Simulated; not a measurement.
# LaOs2Si2 (I4/mmm): the equilibrium volume, part 2 of 2

At what volume is LaOs2Si2 (I4/mmm) free of pressure? The cell was built by placing the elements on the sites of a structure type; the runs don't test whether it is the stable form.

DFT PBEsol, scalar-relativistic, plane waves, PAW. The steps go on from the part before.

### 4 Relaxing cell and atoms

Contents of input.yaml:

```yaml
crystal:
  lattice:
    - [-2.0962999762, 2.0962999762, 4.9653707725]
    - [2.0962999762, -2.0962999762, 4.9653707725]
    - [2.0962999762, 2.0962999762, -4.9653707725]
  atoms:
    - { symbol: La, position: [0.0, 0.0, 0.0] }
    - { symbol: Os, position: [0.75, 0.25, 0.5] }
    - { symbol: Os, position: [0.25, 0.75, 0.5] }
    - { symbol: Si, position: [0.3660531754, 0.3660531754, 0.0] }
    - { symbol: Si, position: [0.6339468246, 0.6339468246, 0.0] }
basis:
  ecutwfc: 420
kpoints:
  mp_grid: { grid: [10, 10, 10] }
hamiltonian:
  xc: pbesol
scf:
  occupations: { method: gaussian, width: 0.05 }
output:
  forces: true
  stress: true
  eigenvalues: true
  write_density: true
  write_potential: true
  elf: true
  volumetric_format: npy
relax:
  adjacent_minimum: "off"
  f_tol: 0.005
  max_steps: 80
  cell: { stress_tol: 0.05 }
```

On the command line:

```sh
> dft run input.yaml --threads 8 --pin off --max-ram 14336MiB --backend cpu --events-out ev --progress --plain --runs-dir out
```

Output:

```text
Warning: RAYON_NUM_THREADS=8 ignored (pool sized by the plan → 8); use --threads N
Engine: dft, x86_64-unknown-linux-gnu
Pseudopotentials: kind: paw
Pseudopotential: La, paw, valence charge 11, recommended cutoff 420 eV (normal), La.paw
Pseudopotential: Os, paw, valence charge 16, recommended cutoff 420 eV (normal), Os.paw
Pseudopotential: Si, paw, valence charge 4, recommended cutoff 420 eV (normal), Si.paw
Functional definition: PBEsol
  exchange = pbesol_x
  correlation = pbesol_c
Crystal: 5 atoms, lattice volume = 87.281 Å³
Basis set: ecut = 420 eV, 1661 PW (Γ), exchange–correlation on 80×80×80 points (8 copies of the dense FFT grid, shifted against one another)
Bands: 31, of which v1, the nominal top of the filled ones, is band 26 counted from 1 (25 counted from 0)
Symmetry: 16 space group operations
Space group: I4/mmm (ITA 139), of the structure as read, at distance tolerance 4.4e-5 Å
k-points: 102 of 1000
Non-local potential: La, projectors of the file, l = 0: 3, l = 1: 2, l = 2: 2, l = 3: 3
Non-local potential: Os, projectors of the file, l = 0: 3, l = 1: 2, l = 2: 2, l = 3: 1
Non-local potential: Si, projectors of the file, l = 0: 2, l = 1: 2, l = 2: 2
PAW form: soft (Blöchl's): semilocal exchange-correlation on the pseudo side does not see the compensation charge
PAW frozen core: La, regenerated for the run's functional, and the local potential with it (the file was generated under x = pbe(κ = 0.804, μ = 0.2195149727645171), c = pbe(β = 0.06672455060314922))
PAW frozen core: Os, regenerated for the run's functional, and the local potential with it (the file was generated under x = pbe(κ = 0.804, μ = 0.2195149727645171), c = pbe(β = 0.06672455060314922))
PAW frozen core: Si, regenerated for the run's functional, and the local potential with it (the file was generated under x = pbe(κ = 0.804, μ = 0.2195149727645171), c = pbe(β = 0.06672455060314922))
PAW one-centre angular grid: La, 590 points (default); XC on 64 Gauss nodes
PAW one-centre angular grid: Os, 590 points (default); XC on 64 Gauss nodes
PAW one-centre angular grid: Si, 110 points (default); XC on 64 Gauss nodes
Initial density: superposition of atomic densities (neutral atoms: chi_scale 0, normalization atom), corrected by the library's trained network
Initial wavefunctions: pseudopotential atomic-orbital guess
Functional: x = pbesol(κ = 0.804, μ = 0.12345679012345678), c = pbesol(β = 0.046)
SCF iter   1: F=—  HF=-29909.888515 eV  |F-HF|=—  |Δ(HF+E_count)|=         —  Δρ=3.68e-3  dr2=2.23e-2  ethr=1.77e-3  ⟨swp⟩=5.9  Hψ=12351  notcnv=0
preconditioner: auto → Kerker (q_TF=auto, 2.495 Å⁻¹)  [metal: Δε(μ)=0.011 eV  Ē_g=7.816 eV  σ=0.050 eV  W_gap=0.13  n_scr=30 (ndim 8)  ℏωp=22.8 eV  f_vac=0.000  D(μ)=2.81/eV (n_scr^D=14)]
SCF iter   2: F=—  HF=-29909.886427 eV  |F-HF|=—  |Δ(HF+E_count)|=   2.09e-3  Δρ=1.95e-3  dr2=6.15e-3  ethr=4.36e-5  ⟨swp⟩=2.1  Hψ=6907  notcnv=0  defer=105
SCF iter   3: F=—  HF=-29909.885140 eV  |F-HF|=—  |Δ(HF+E_count)|=   1.29e-3  Δρ=4.18e-4  dr2=3.95e-4  ethr=1.21e-5  ⟨swp⟩=2.2  Hψ=4862  notcnv=0  defer=106
SCF iter   4: F=—  HF=-29909.885041 eV  |F-HF|=—  |Δ(HF+E_count)|=   9.81e-5  Δρ=1.14e-4  dr2=1.43e-5  ethr=7.75e-7  ⟨swp⟩=2.0  Hψ=5199  notcnv=0  defer=105
SCF iter   5: F=—  HF=-29909.885044 eV  |F-HF|=—  |Δ(HF+E_count)|=   2.81e-6  Δρ=2.73e-5  dr2=8.56e-7  ethr=2.80e-8  ⟨swp⟩=2.0  Hψ=4847  notcnv=0  defer=105
SCF iter   6: F=-29909.885044 eV  HF=-29909.885044 eV  |F-HF|=2.22e-8  |Δ(HF+E_count)|=   1.51e-7  Δρ=5.41e-6  dr2=4.63e-8  ethr=1.96e-10  ⟨swp⟩=13.9  Hψ=25155  notcnv=0
SCF 1 converged in 6 iterations: F = -29909.885044 eV  dr2 = 4.63e-8
  Residual-converged pass: ⟨swp⟩=1.0  Hψ=3571  notcnv=0  max |occ|·‖R‖ = 7.0e-9 eV (tolerance 1.0e-8 eV)  dr2=4.63e-8  dr2_onsite=1.10e-9  max |Δocc| = 1.1e-10
relax step   1: F+E_penalty+E_count = -29909.88504409 eV  Δ(F+E_penalty+E_count) = +0.000e0 eV  max|allowed force component| = 1.948e-2 eV/Å  Δτ_max = 0.0000 Å  P = +0.082 GPa  Ω = 87.281 Å³  (6 SCF iters, dr2 threshold 1.00e-7 eV, accepted)
Crystal: 5 atoms, lattice volume = 87.409 Å³
Basis set: ecut = 420 eV, 1669 PW (Γ), exchange–correlation on 80×80×80 points (8 copies of the dense FFT grid, shifted against one another)
Initial density: handed on by an earlier stage of this run
Initial wavefunctions: those handed on with the density
iter 1 solved again at ethr=4.70e-8 eV; its pass at ethr=3.10e-3 eV (dr2=2.40e-5 eV) is discarded
SCF iter   1: F=—  HF=-29909.885167 eV  |F-HF|=—  |Δ(HF+E_count)|=         —  Δρ=1.61e-4  dr2=2.62e-5  ethr=4.70e-8  ⟨swp⟩=3.1  Hψ=20386  notcnv=0
preconditioner: auto → Kerker (q_TF=auto, 2.494 Å⁻¹)  [metal: Δε(μ)=0.002 eV  Ē_g=7.790 eV  σ=0.050 eV  W_gap=0.02  n_scr=30 (ndim 8)  ℏωp=22.8 eV  f_vac=0.000  D(μ)=3.18/eV (n_scr^D=32)]
SCF iter   2: F=—  HF=-29909.885165 eV  |F-HF|=—  |Δ(HF+E_count)|=   2.01e-6  Δρ=9.03e-5  dr2=6.71e-6  ethr=4.70e-8  ⟨swp⟩=1.1  Hψ=3180  notcnv=0
SCF iter   3: F=—  HF=-29909.885164 eV  |F-HF|=—  |Δ(HF+E_count)|=   1.41e-6  Δρ=1.70e-5  dr2=3.22e-7  ethr=1.32e-8  ⟨swp⟩=2.1  Hψ=4252  notcnv=0
iter 4 did not close the SCF: its close was put off for the readings that it lacked (scf_convergence_deferred on its scf_iter line)
SCF iter   4: F=-29909.885163 eV  HF=-29909.885163 eV  |F-HF|=9.59e-9  |Δ(HF+E_count)|=   4.30e-8  Δρ=4.10e-6  dr2=1.75e-8  ethr=6.32e-10  ⟨swp⟩=2.1  Hψ=5161  notcnv=0
iter 5 did not close the SCF: its close was put off for the readings that it lacked (scf_convergence_deferred on its scf_iter line)
SCF iter   5: F=-29909.885163 eV  HF=-29909.885163 eV  |F-HF|=4.64e-9  |Δ(HF+E_count)|=   3.09e-9  Δρ=1.56e-6  dr2=5.19e-9  ethr=3.43e-11  ⟨swp⟩=2.1  Hψ=5259  notcnv=0
SCF iter   6: F=-29909.885163 eV  HF=-29909.885163 eV  |F-HF|=1.31e-10  |Δ(HF+E_count)|=  6.69e-10  Δρ=2.69e-7  dr2=1.57e-10  ethr=1.02e-11  ⟨swp⟩=6.8  Hψ=18692  notcnv=0
SCF 2 converged in 6 iterations: F = -29909.885163 eV  dr2 = 1.57e-10
relax step   2: F+E_penalty+E_count = -29909.88516348 eV  Δ(F+E_penalty+E_count) = -1.194e-4 eV  max|allowed force component| = 8.300e-3 eV/Å  Δτ_max = 0.0014 Å  P = -0.082 GPa  Ω = 87.409 Å³  energy of the carried Pulay correction = -2.766e-5 eV  (6 SCF iters, dr2 threshold 1.59e-7 eV, accepted)
Crystal: 5 atoms, lattice volume = 87.367 Å³
iter 1 solved again at ethr=2.64e-9 eV; its pass at ethr=3.10e-3 eV (dr2=1.34e-6 eV) is discarded
SCF iter   1: F=—  HF=-29909.885180 eV  |F-HF|=—  |Δ(HF+E_count)|=         —  Δρ=4.03e-5  dr2=2.02e-6  ethr=2.64e-9  ⟨swp⟩=2.9  Hψ=18444  notcnv=0
preconditioner: auto → Kerker (q_TF=auto, 2.494 Å⁻¹)  [metal: Δε(μ)=0.002 eV  Ē_g=7.792 eV  σ=0.050 eV  W_gap=0.02  n_scr=30 (ndim 8)  ℏωp=22.8 eV  f_vac=0.000  D(μ)=3.18/eV (n_scr^D=32)]
SCF iter   2: F=—  HF=-29909.885182 eV  |F-HF|=—  |Δ(HF+E_count)|=   1.74e-6  Δρ=1.93e-5  dr2=3.55e-7  ethr=2.64e-9  ⟨swp⟩=2.2  Hψ=4189  notcnv=0
iter 3 did not close the SCF: its close was put off for the readings that it lacked (scf_convergence_deferred on its scf_iter line)
SCF iter   3: F=-29909.885182 eV  HF=-29909.885182 eV  |F-HF|=5.18e-9  |Δ(HF+E_count)|=   8.56e-8  Δρ=3.88e-6  dr2=1.20e-8  ethr=6.96e-10  ⟨swp⟩=2.0  Hψ=4551  notcnv=0
iter 4 did not close the SCF: its close was put off for the readings that it lacked (scf_convergence_deferred on its scf_iter line)
SCF iter   4: F=-29909.885182 eV  HF=-29909.885182 eV  |F-HF|=8.73e-11  |Δ(HF+E_count)|=   3.68e-9  Δρ=5.49e-7  dr2=2.96e-10  ethr=2.36e-11  ⟨swp⟩=2.0  Hψ=5343  notcnv=0
iter 5 did not close the SCF: its close was put off for the readings that it lacked (scf_convergence_deferred on its scf_iter line)
SCF iter   5: F=-29909.885182 eV  HF=-29909.885182 eV  |F-HF|=1.82e-11  |Δ(HF+E_count)|=  4.00e-11  Δρ=1.16e-7  dr2=1.38e-11  ethr=1.00e-12  ⟨swp⟩=2.4  Hψ=5102  notcnv=0
SCF iter   6: F=-29909.885182 eV  HF=-29909.885182 eV  |F-HF|=7.28e-12  |Δ(HF+E_count)|=  1.82e-11  Δρ=1.47e-8  dr2=2.47e-13  ethr=1.00e-12  ⟨swp⟩=5.2  Hψ=14744  notcnv=0
SCF 3 converged in 6 iterations: F = -29909.885182 eV  dr2 = 2.47e-13
relax step   3: F+E_penalty+E_count = -29909.88518194 eV  Δ(F+E_penalty+E_count) = -1.845e-5 eV  max|allowed force component| = 2.141e-4 eV/Å  Δτ_max = 0.0002 Å  P = +0.019 GPa  Ω = 87.367 Å³  energy of the carried Pulay correction = -1.869e-5 eV  (6 SCF iters, accepted)
Initial wavefunctions: pseudopotential atomic-orbital guess (no wavefunctions were taken with the density)
iter 1 solved again at ethr=1.95e-7 eV; its pass at ethr=3.10e-3 eV (dr2=9.95e-5 eV) is discarded
SCF iter   1: F=—  HF=-29909.885195 eV  |F-HF|=—  |Δ(HF+E_count)|=         —  Δρ=3.36e-5  dr2=2.11e-8  ethr=1.95e-7  ⟨swp⟩=3.9  Hψ=22449  notcnv=0
eigensolver tolerance schedule: the retry pair's looser diagonalisation over-reported the residual by 4710.46 of it (diagonalisation noise at 0.42 of the residual, at the tolerance the schedule requests for it); recorded, not acted on — ethr = c·dr2/N_el stays at c = 1.0e-1
SCF iter   2: F=—  HF=-29909.885199 eV  |F-HF|=—  |Δ(HF+E_count)|=   4.51e-6  Δρ=1.70e-5  dr2=5.38e-9  ethr=4.14e-11  ⟨swp⟩=3.4  Hψ=6327  notcnv=0
iter 3 did not close the SCF: its close was put off for the readings that it lacked (scf_convergence_deferred on its scf_iter line)
SCF iter   3: F=-29909.885200 eV  HF=-29909.885200 eV  |F-HF|=3.64e-12  |Δ(HF+E_count)|=   1.58e-7  Δρ=1.47e-7  dr2=3.78e-12  ethr=1.06e-11  ⟨swp⟩=1.1  Hψ=3176  notcnv=0
iter 4 did not close the SCF: its close was put off for the readings that it lacked (scf_convergence_deferred on its scf_iter line)
SCF iter   4: F=-29909.885200 eV  HF=-29909.885200 eV  |F-HF|=7.28e-12  |Δ(HF+E_count)|=  1.46e-11  Δρ=4.23e-8  dr2=6.66e-13  ethr=1.00e-12  ⟨swp⟩=1.6  Hψ=3267  notcnv=0
iter 5 did not close the SCF: its close was put off for the readings that it lacked (scf_convergence_deferred on its scf_iter line)
SCF iter   5: F=-29909.885200 eV  HF=-29909.885200 eV  |F-HF|=1.82e-11  |Δ(HF+E_count)|=  3.64e-12  Δρ=4.18e-9  dr2=9.37e-15  ethr=1.00e-12  ⟨swp⟩=1.1  Hψ=3171  notcnv=0
iter 6 did not close the SCF: its close was put off for the readings that it lacked (scf_convergence_deferred on its scf_iter line)
SCF iter   6: F=-29909.885200 eV  HF=-29909.885200 eV  |F-HF|=1.82e-11  |Δ(HF+E_count)|=  3.64e-12  Δρ=1.16e-9  dr2=1.11e-15  ethr=1.00e-12  ⟨swp⟩=1.0  Hψ=3167  notcnv=0
SCF iter   7: F=-29909.885200 eV  HF=-29909.885200 eV  |F-HF|=3.64e-12  |Δ(HF+E_count)|=  7.28e-12  Δρ=5.11e-10  dr2=3.08e-16  ethr=1.00e-12  ⟨swp⟩=4.7  Hψ=11125  notcnv=0
SCF 4 converged in 7 iterations: F = -29909.885200 eV  dr2 = 3.08e-16
relax step   4: F+E_penalty+E_count = -29909.88519958 eV  Δ(F+E_penalty+E_count) = -1.764e-5 eV  max|allowed force component| = 2.230e-4 eV/Å  Δτ_max = 0.0000 Å  P = +0.019 GPa  Ω = 87.367 Å³  stress off target by 2.63e-2 GPa  SCF on the basis re-selected at this cell (its energy is not comparable with the rows above)  (7 SCF iters)
basis re-selected at this cell: Δ(F+E_penalty+E_count) = -1.764e-5 eV, ΔP = +0.000 GPa vs the last step (what re-selecting the basis moved, of the pressure what is left beyond the Pulay correction that the steps carried, after the strain that the cell walked since its last selection, with what the two solves' SCF thresholds leave and, on support functions, any second-order correction that the steps lacked; it is no measure of the basis error at this ecutwfc). This SCF's stress stands 2.63e-2 GPa from its target on what of the cell is left free (relax.cell.stress_tol is 5.00e-2 GPa) and its largest allowed force component is 2.23e-4 eV/Å (relax.f_tol is 5.00e-3 eV/Å): within both
SCF converged after 7 iterations
Free energy (F): -29909.885200 eV
Harris-Foulkes:  -29909.885200 eV  (|F-HF|=3.64e-12)
Internal energy: -29909.881222 eV  (E = F + TS)
E sigma→0 (E₀):  -29909.883211 eV
Entropy (-TS):   -0.003977 eV (-0.795 meV/atom)
Fermi energy:    15.826574 eV
--- Per-component energies (eV) ---
  E_band       = -328.654992
  E_kinetic    = 1411.197803
  E_local      = -3439.848682  (includes V_loc(G=0)·N_el)
  E_nonlocal   = 151.460239
  E_hartree    = 1429.923418
  E_xc         = -783.263985
  E_vxc        = -815.040988  (∫ρ·V_xc dr)
  E_paw        = -24087.895669  (= ΣΔE_a)
  E_vpaw       = -496.270066  (= ΣTr[D̂ρ^β])
  E_aug_tail   = -0.000134  (compensation charges beyond the density's cutoff)
  E_ewald      = -4592.182708
  E_core_change = 0.728497  (= ΣΔE_core)
  E_smearing   = -0.003977  (= −TS)
  E_closure    = 0.000000  (closes the sum)
  Σ components = -29909.885200   (vs F -29909.885200, Δ=0.00e0)
--- Forces (eV/Å), atoms counted from 1 ---
  atom   1  La    -0.00000000     0.00000000     0.00000000
  atom   2  Os     0.00000000    -0.00000000     0.00000000
  atom   3  Os    -0.00000000     0.00000000     0.00000000
  atom   4  Si     0.00000000     0.00000000    -0.00022300
  atom   5  Si    -0.00000000    -0.00000000     0.00022300
  max |Σ_I F_I| component: 6.94e-18 eV/Å
--- Stress (GPa, compression-positive) ---
        0.026253       0.000000       0.000000
        0.000000       0.026253      -0.000000
       -0.000000       0.000000       0.003760
  P = ⅓ Tr σ = 0.0188 GPa (0.188 kbar)
--- Band table (eV; the first three rows and the last of 102) ---
  k-point 0: bands = ["-69.5483", "-69.5286", "-29.1936", "-29.1936", "-28.9762", "-28.9762", "-28.9280", "-28.8779", "-16.0498", "0.1144", "0.1750", "0.1750", "5.0135", "7.8965", "9.8048", "11.5543", "11.7991", "11.7991", "13.8152", "13.8152", "14.0030", "14.3866", "15.1611", "15.2854", "15.3252", "15.3252", "16.0909", "17.8299", "17.8299", "17.9821", "18.5524"]
  k-point 1: bands = ["-69.5474", "-69.5295", "-29.1965", "-29.1711", "-29.0002", "-28.9741", "-28.9255", "-28.8802", "-16.0454", "0.1160", "0.1203", "0.1468", "5.2577", "7.9761", "9.9939", "11.3314", "11.9241", "11.9397", "13.0757", "13.2009", "14.5119", "14.6286", "15.1204", "15.2417", "15.2723", "15.2789", "15.8769", "17.4700", "17.9887", "18.0254", "18.5954"]
  k-point 2: bands = ["-69.5449", "-69.5319", "-29.2040", "-29.1119", "-29.0628", "-28.9687", "-28.9189", "-28.8862", "-16.0339", "-0.0081", "0.0741", "0.1353", "5.8794", "8.1777", "10.1194", "11.2229", "11.8034", "12.2754", "12.3194", "12.7332", "14.4080", "14.7753", "14.8298", "14.9571", "15.0870", "15.3435", "15.8218", "17.1617", "18.1679", "18.2666", "18.6655"]
  k-point 101: bands = ["-69.5483", "-69.5286", "-29.1937", "-29.1937", "-28.9762", "-28.9762", "-28.9288", "-28.8777", "-16.0422", "-0.0968", "0.1950", "0.1950", "6.3219", "6.6467", "10.3484", "11.4211", "11.4211", "11.6049", "12.7121", "12.8642", "13.4629", "13.4629", "16.0406", "16.4530", "16.4530", "16.6942", "17.9817", "18.2188", "18.4711", "18.4711", "18.6270"]
--- Relaxed structure (3 steps of the walk, 3 accepted, 1 SCFs on fresh bases) ---
  F+E_penalty+E_count = -29909.88519958 eV   max|allowed force component| = 2.230e-4 eV/Å   (the final SCF, on the basis selected at the relaxed cell)
  cell:  # Å, volume = 87.3673 Å³
    - [-2.0953818345886503, 2.0953818345886503, 4.974649642314723]
    - [2.0953818345886503, -2.0953818345886503, 4.974649642314723]
    - [2.0953818345886503, 2.0953818345886503, -4.974649642314723]
  atoms:
    - { symbol: La, position: [-1.637645337318319e-20, -1.6376453373183193e-20, -6.782798182024035e-36] }
    - { symbol: Os, position: [0.75, 0.25, 0.5] }
    - { symbol: Os, position: [0.25, 0.75, 0.5] }
    - { symbol: Si, position: [0.3658941268268061, 0.3658941268268061, -4.939369061041534e-36] }
    - { symbol: Si, position: [0.6341058731731939, 0.6341058731731939, -1.2628228987306273e-35] }
```

Wall time 16 s (8 threads of Intel Xeon at 2.70GHz, shared host); peak memory 0.73 GiB.

How the relaxation went:

```
step  energy from step 1 (meV/atom)  largest force component (eV/Å)  pressure (GPa)  volume (Å³/atom)
   1                            0.0                           0.019            0.08            17.456
   2                            0.0                           0.008           -0.08            17.482
   3                            0.0                           0.000            0.02            17.473
   4                            0.0                           0.000            0.02            17.473
```

Step 1 is the start. Step 4 repeats the geometry before it on a plane-wave basis chosen anew for the final cell, which leaves the energy as it was. The run keeps the 16 symmetry operations that it found, so it can't reach a distortion that breaks them.

This gives: volume 17.473 Å³/atom, pressure 0.02 GPa, metallic.

### 5 The way to zero pressure

```csv
step,level,mesh,relaxed,volume (Å³/atom),pressure (GPa)
2,PBEsol,6×6×6,nothing,17.921,-5.55
3,PBEsol,8×8×8,all,17.456,0.10
4,PBEsol,10×10×10,all,17.473,0.02
```

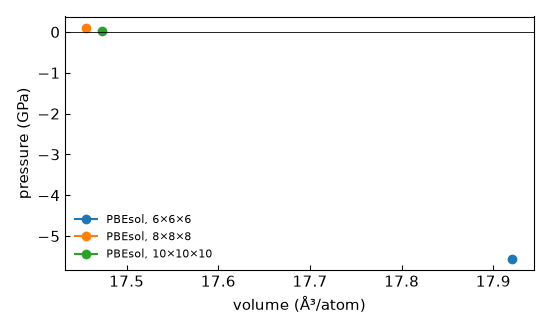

Pressure against volume, run by run.

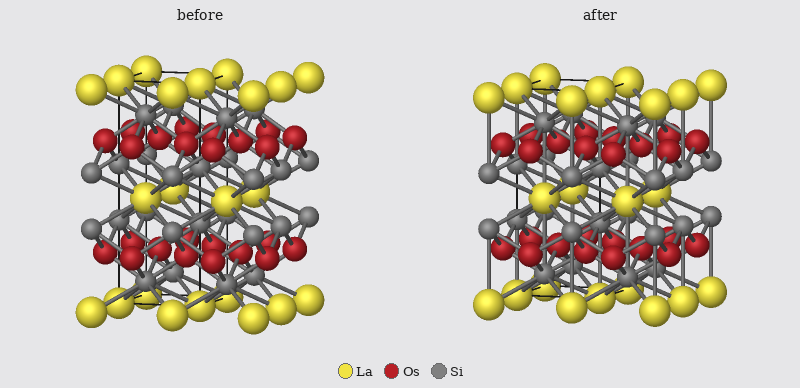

Before and after, drawn at the same scale. Drawn in the start's conventional cell.

How the cell compares, before and after:

| cell as typed | before | after | change |
| --- | --- | --- | --- |
| a (Å) | 6.087 | 5.790 | -4.9 % |
| b (Å) | 6.087 | 5.790 | -4.9 % |
| c (Å) | 6.087 | 5.790 | -4.9 % |
| α (°) | 140.73 | 137.57 | -3.16° |
| β (°) | 140.73 | 137.57 | -3.16° |
| γ (°) | 56.74 | 61.56 | +4.82° |
| volume (Å³/atom) | 17.921 | 17.473 | -2.5 % |
| shortest distance (Å) | 2.439 | 2.392 | -1.9 % |
| space group | I4/mmm | I4/mmm | same |

### 6 Results

The summary covers parts 1 to 2. Changes of volume or cell count from the first structure of part 1.

| quantity | value |
| --- | --- |
| volume | 17.473 Å³/atom |
| pressure | 0.02 GPa |
| conventional cell | a = 4.191 Å, b = 4.191 Å, c = 9.949 Å, α = 90.00°, β = 90.00°, γ = 90.00° |
| gap on the mesh | none (metal) |

From the first run shown, the volume went from 17.92 to 17.47 Å³/atom (-2.5 %) in 3 runs, where the pressure is zero within 0.02 GPa. Spin–orbit coupling is left out, though the cell holds Os; in elements this heavy it can shift levels and gaps by tenths of an eV.
